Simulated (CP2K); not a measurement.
# MgHSF (SMILES [F][Mg][SH]): a first try and a second

Aim: energy and forces of MgHSF at MNDOD.

Program for the calculation: CP2K 2026.2.

### 1 The structure to begin with

MgHSF has 4 atoms, charge 0, and is taken as a singlet. As SMILES, `[F][Mg][SH]`. The Mg2–S3 distance was set to 3.660 Å, away from the relaxed value. At this shape the atoms don't form one bonded unit as the SMILES string has it.

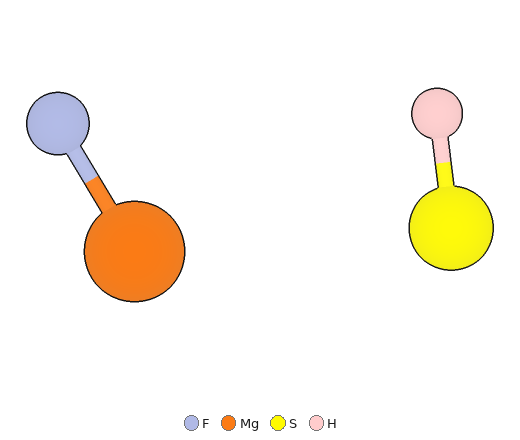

Viewed from a chosen angle; fluorine light blue, magnesium orange, sulfur yellow, hydrogen pink.

### 2 First attempt

Input file run.inp:

```
&global
 project run
 run_type ENERGY_FORCE
 print_level MEDIUM
&end global

&force_eval
 method QS
 &dft
  &qs
   method MNDOD
   eps_default 1.0E-10
   &se
    &coulomb
     cutoff [angstrom] 50
     rc_range [angstrom] 0
    &end coulomb
    &exchange
     cutoff [angstrom] 50
     rc_range [angstrom] 0
    &end exchange
   &end se
  &end qs
  &poisson
   periodic NONE
   poisson_solver ANALYTIC
  &end poisson
  &scf
   scf_guess ATOMIC
   eps_scf 1.0E-06
   max_scf 74
   added_mos 4
   &diagonalization
    algorithm STANDARD
   &end diagonalization
   &mixing
    method DIRECT_P_MIXING
    alpha 0.4
   &end mixing
  &end scf
  &print
   &moments
    periodic F
    reference COM
    max_moment 1
   &end moments
   &mo ON
    energies T
    occupation_numbers T
    ndigits 6
    &each
     qs_scf 0
    &end each
    add_last NUMERIC
   &end mo
   &hirshfeld OFF
   &end hirshfeld
  &end print
 &end dft
 &subsys
  ! box in angstrom
  &cell
   abc 13.7 12.6 15.3
   periodic NONE
  &end cell
  &coord
   F     -0.514840    -0.037870     1.822520
   Mg     0.414480     0.057690    -1.485980
   S      0.364480     0.057690    -1.485980
   H      1.155140    -0.564380    -0.617310
  &end coord
  &topology
   &center_coordinates
   &end center_coordinates
  &end topology
 &end subsys
 &print
  &forces ON
  &end forces
 &end print
&end force_eval
```

The run is started by

```
$ OMP_NUM_THREADS=1 cp2k.psmp run.inp > run.out
```

Standard output:

```text
CP2K| version string:                                       CP2K version 2026.2
[...]
 GLOBAL| Method name                                                        CP2K
[...]
 GLOBAL| Run type                                                   ENERGY_FORCE
[...]
                             - Atoms:                                          4
[...]
                             - Spherical basis functions:                     18
[...]
 *** WARNING in particle_methods.F:720 :: The distance between the atoms 2 ***
 *** and 3 is only 0.050 angstrom and thus smaller than the threshold of   ***
 *** 0.500 angstrom                                                        ***
[...]
 Number of electrons:                                                         16
[...]
     1 P_Mix/Diag. 0.40E+00    0.0     0.70270983       -16.5514204660 -1.66E+01
[...]
    28 DIIS/Diag.  0.19E-06    0.0     0.00000093       -18.9101308655 -1.62E-12
  *** SCF run converged in    28 steps ***
  Core-core repulsion energy [eV]:                            638.15488595896818
  Core Hamiltonian energy [eV]:                             -1206.03333928316897
  Two-electron integral energy [eV]:                          106.61524713034156
  Electronic energy [eV]:                                   -1152.72571571799813
  Total energy [eV]:                                         -514.57082975903006
  Atomic reference energy [eV]:                               704.56324843574544
  Heat of formation [kcal/mol]:                              4381.32960572450429
[...]
 SE_DIPOLE| Moment [Debye]         -3.90859234       0.48645192       9.80464672
 SE_DIPOLE| Derivative [a.u.]       0.00000000       0.00000000       0.00000000
 ENERGY| Total FORCE_EVAL ( QS ) energy [hartree]            -18.910130865507412
 FORCES| Atomic forces [hartree/bohr]
 FORCES|   Atom     x               y               z               |f|
 FORCES|      1  1.04645679E-02 -7.96332777E-04 -2.78994897E-02   2.98081005E-02
 FORCES|      2  7.13799822E+00  4.87401057E-02 -4.85037677E-02   7.13832942E+00
 FORCES|      3 -7.23059053E+00  2.19047468E-02 -2.96556280E-02   7.23068453E+00
 FORCES|      4  8.21277418E-02 -6.98485197E-02  1.06058885E-01   1.51235805E-01
 FORCES| Sum     1.11022302E-16  5.55111512E-17  9.71445147E-17
 FORCES| Total atomic force                                       1.57621370E-16
[...]
```

Wall time 0.99 s (1 thread of Intel Xeon Platinum 8488C (Sapphire Rapids), shared host); peak memory 0.18 GiB.

### 3 Reading the log

The program ended normally, but the settings are unsound, so its numbers aren't properties of the molecule.

What is wrong: two atoms lie on top of or far too near each other. As the program read them, the closest atoms are 0.05 Å apart, against 1.33 Å in the sound input.

### 4 The mended input

Input file gas.inp:

```
&GLOBAL
 PROJECT_NAME gas
 RUN_TYPE ENERGY_FORCE
 PRINT_LEVEL MEDIUM
&END GLOBAL

&FORCE_EVAL
 METHOD Quickstep
 &DFT
  &QS
   METHOD MNDOD
   EPS_DEFAULT 1.0E-10
   &SE
    &COULOMB
     CUTOFF [angstrom] 50
     RC_RANGE [angstrom] 0
    &END COULOMB
    &EXCHANGE
     CUTOFF [angstrom] 50
     RC_RANGE [angstrom] 0
    &END EXCHANGE
   &END SE
  &END QS
  &POISSON
   PERIODIC NONE
   POISSON_SOLVER ANALYTIC
  &END POISSON
  &SCF
   SCF_GUESS ATOMIC
   EPS_SCF 1.0E-06
   MAX_SCF 150
   ADDED_MOS 4
   &DIAGONALIZATION
    ALGORITHM STANDARD
   &END DIAGONALIZATION
   &MIXING
    METHOD DIRECT_P_MIXING
    ALPHA 0.4
   &END MIXING
  &END SCF
  &PRINT
   &MOMENTS
    PERIODIC F
    REFERENCE COM
    MAX_MOMENT 1
   &END MOMENTS
   &MO ON
    ENERGIES T
    OCCUPATION_NUMBERS T
    NDIGITS 6
    &EACH
     QS_SCF 0
    &END EACH
    ADD_LAST NUMERIC
   &END MO
   &HIRSHFELD OFF
   &END HIRSHFELD
  &END PRINT
 &END DFT
 &SUBSYS
  &CELL
   ABC 15 13.4 16.4
   PERIODIC NONE
  &END CELL
  &COORD
   F     -1.336384     0.254246     2.882541
   Mg    -1.826334     0.836676     1.340781
   S      0.364480     0.057690    -1.485980
   H      1.155140    -0.564380    -0.617310
  &END COORD
  &TOPOLOGY
   &CENTER_COORDINATES
   &END CENTER_COORDINATES
  &END TOPOLOGY
 &END SUBSYS
 &PRINT
  &FORCES ON
  &END FORCES
 &END PRINT
&END FORCE_EVAL
```

The run is started by

```
$ OMP_NUM_THREADS=1 cp2k.psmp -i gas.inp > gas.out 2>&1
```

Standard output:

```text
CP2K| version string:                                       CP2K version 2026.2
[...]
 GLOBAL| Method name                                                        CP2K
[...]
 GLOBAL| Run type                                                   ENERGY_FORCE
[...]
                             - Atoms:                                          4
[...]
                             - Spherical basis functions:                     18
[...]
 Number of electrons:                                                         16
[...]
     1 P_Mix/Diag. 0.40E+00    0.0     0.59939634       -23.9334048186 -2.39E+01
[...]
    23 DIIS/Diag.  0.65E-06    0.0     0.00000033       -25.8901423852 -5.38E-12
  *** SCF run converged in    23 steps ***
  Core-core repulsion energy [eV]:                            349.87700760909337
  Core Hamiltonian energy [eV]:                             -1211.75224564506107
  Two-electron integral energy [eV]:                          314.73727098023562
  Electronic energy [eV]:                                   -1054.38361015494343
  Total energy [eV]:                                         -704.50660254585000
  Atomic reference energy [eV]:                               704.56324843574544
  Heat of formation [kcal/mol]:                                 1.30628535691101
[...]
 SE_DIPOLE| Moment [Debye]          5.65549776      -2.77182467      -3.29210374
 SE_DIPOLE| Derivative [a.u.]       0.00000000       0.00000000       0.00000000
 ENERGY| Total FORCE_EVAL ( QS ) energy [hartree]            -25.890142385247096
 FORCES| Atomic forces [hartree/bohr]
 FORCES|   Atom     x               y               z               |f|
 FORCES|      1 -5.78304472E-03  3.04088075E-03  2.22440238E-03   6.90206693E-03
 FORCES|      2  3.05472619E-02 -1.26038695E-02 -3.01642606E-02   4.47423217E-02
 FORCES|      3 -2.65658076E-02  1.07045231E-02  2.74968207E-02   3.97039557E-02
 FORCES|      4  1.80159048E-03 -1.14153434E-03  4.43037543E-04   2.17832761E-03
 FORCES| Sum     2.77555756E-17  1.38777878E-17 -5.55111512E-17
 FORCES| Total atomic force                                       6.35960131E-17
[...]
```

Run time: 1.2 s. Hardware: 1 thread of Intel Xeon Platinum 8488C (Sapphire Rapids), shared host; peak memory 0.19 GiB.

### 5 What came out

At MNDOD:

```
                                 quantity         value
                             total energy  -25.89014 Eh
                            dipole moment        7.11 D
                              HOMO energy      -7.59 eV
                              LUMO energy      -2.81 eV
                            HOMO–LUMO gap       4.78 eV
heat of formation at this unrelaxed shape  1.3 kcal/mol
                 largest force on an atom    2.301 eV/Å
```

**Reading.** The first attempt's energy was +189.936 eV off this one. Mulliken charges run from -0.47 on F1 to +0.88 on Mg2.
